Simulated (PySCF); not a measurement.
## Electronic structure of C3N3Y in real space

```yaml
atoms:
  - { symbol: Y, position_ang: [0.0000, 0.0000, 0.0000] }
  - { symbol: C, position_ang: [2.3188, 0.0000, 0.0000] }
  - { symbol: N, position_ang: [3.4852, 0.0000, 0.0000] }
  - { symbol: C, position_ang: [-1.1594, 2.0081, 0.0000] }
  - { symbol: N, position_ang: [-1.7426, 3.0183, 0.0000] }
  - { symbol: C, position_ang: [-1.1594, -2.0081, 0.0000] }
  - { symbol: N, position_ang: [-1.7426, -3.0183, 0.0000] }
```

Core potentials replace the inner electrons of Y.

Method: RKS PBE0, Y def2-SVP with ECP28, C def2-SVP, N def2-SVP; non-relativistic Hamiltonian with scalar-relativistic core potentials where named; density fitting in PySCF.

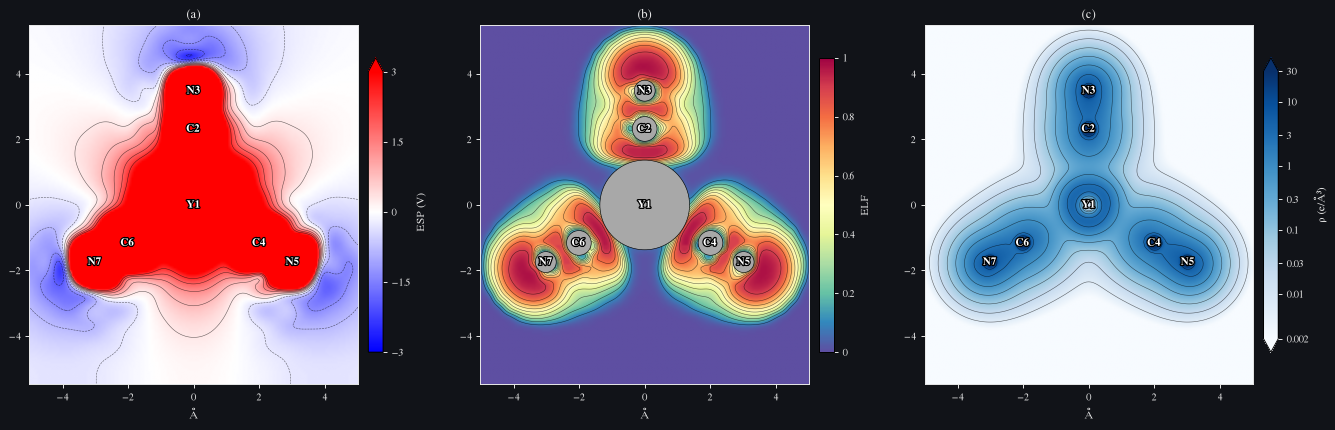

Figure 1. (a) molecular electrostatic potential; (b) ELF; (c) electron density on the molecular plane. Grey discs cover the atomic cores in the ELF map.

What do the fields say about this system?

Answer. The plane passes through Y, C and N nuclei.
C–N (1.17 Å): ρ at the midpoint is about 3.5 e/Å³; the ELF peaks at about 0.90 between the atoms; a short, multiple covalent bond.
C–Y (2.32 Å): the density is about 0.5 e/Å³ at the midpoint; the ELF peaks at about 0.95 in the valence shell of C, 0.7 Å from its nucleus, and is about 0.30 at the midpoint.
The ELF also peaks beside N7, N5 and N3, away from the bonds: lone-pair regions.
Outside the dense part of the molecule the potential is most negative (−2.3 V) near N3, N5 and N7.

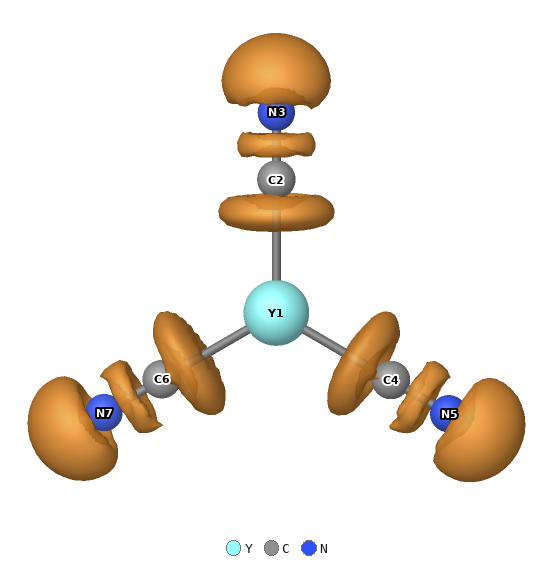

Figure 2. Isosurface of the electron localisation function at 0.8 (orange), seen across its widest extent. Only the valence region is drawn (cores and ρ < 0.01 e/Å³ removed).

Identify the bonds, lone pairs and shells in this picture.

Answer. The surface consists of three regions between bonded C–N atoms (shared pairs), three lobes of the valence shell of C pointing towards Y and three lobes on N, pointing away from the bonds (lone pairs).

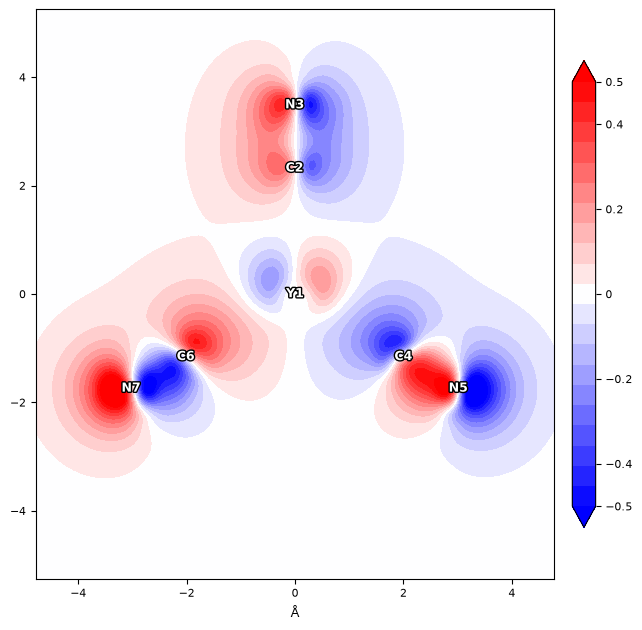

Figure 3. The HOMO on the molecular plane (values in Å⁻³ᐟ²; the overall sign is arbitrary).

Describe this orbital and give its energy.

Answer. By Hirshfeld shares it lies mainly on N7 (about 25 %), N5 (about 25 %), C2 (about 10 %), C4 (about 10 %), C6 (about 10 %) and N3 (about 10 %); it is symmetric in the molecular plane (an in-plane orbital: σ, lone-pair or in-plane π type). It is one of a degenerate set, so its orientation is arbitrary. Its energy is −9.95 eV.

Timing: the PySCF run behind this (7 atoms in its input) took 17 s of wall time on 2 threads of Arm Neoverse V1. The host was shared with other jobs.
